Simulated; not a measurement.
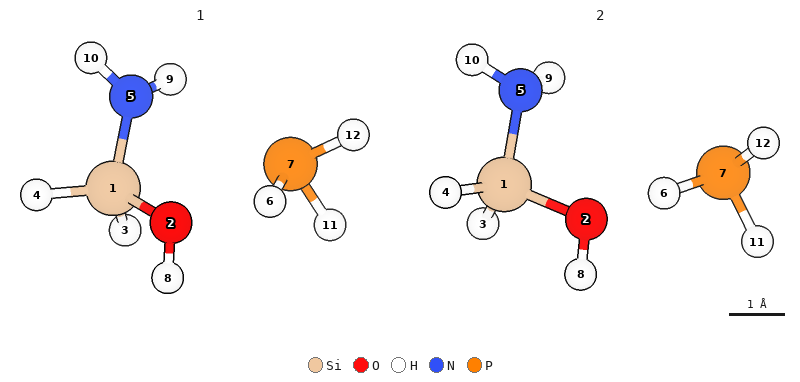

Two geometries of SiPNH8O, drawn at one scale. One is the start of a relaxation, the other its converged end. A ball-and-stick model, seen from a free direction.

Theory: RKS PBE0/STO-3G. Set-up: no spin polarisation; force threshold 0.03 eV/Å; at most 50 steps.

### Which one is relaxed?

Structure 2 is the relaxed one. The run prepares an end point of a later path (reaction) calculation, from a guessed geometry. H11 moves most after the best rigid fit: 0.81 Å. Largest moves by element: H 0.81 Å, O 0.67 Å, P 0.62 Å, N 0.24 Å, Si 0.19 Å. Near-neighbour distances that change, for instance: Si1–N5 1.714 → 1.751 Å, H6–P7 1.393 → 1.422 Å, Si1–O2 1.747 → 1.718 Å, N5–H10 1.027 → 1.041 Å. Bond angles that change, for instance: Si1–N5–H10 121.0° → 112.4°, Si1–N5–H9 120.2° → 113.1°, H9–N5–H10 112.2° → 105.7°. After 18 geometry steps the energy has fallen by 13.0 kJ/mol. The largest force component goes from 0.58 to 0.027 eV/Å. The forces were under the threshold at step 13, but the run went on from there.

Limits of the set-up: the start holds two separate molecules, 2.3 Å apart at their closest, whose relative position is a soft coordinate and is computed without a dispersion correction; STO-3G is a minimal basis, so the numbers are rough.

Timing: the PBE0/STO-3G relaxation behind this (12 atoms in its input) took 49 s on one thread of Arm Neoverse V1, with a peak memory of 0.14 GiB. Launch command: `dft run input.yaml --threads 1 --pin off --max-ram 2048MiB --backend cpu --events-out ev --progress --plain --runs-dir out`. The host was shared, so the time is rough. The program was a development build.
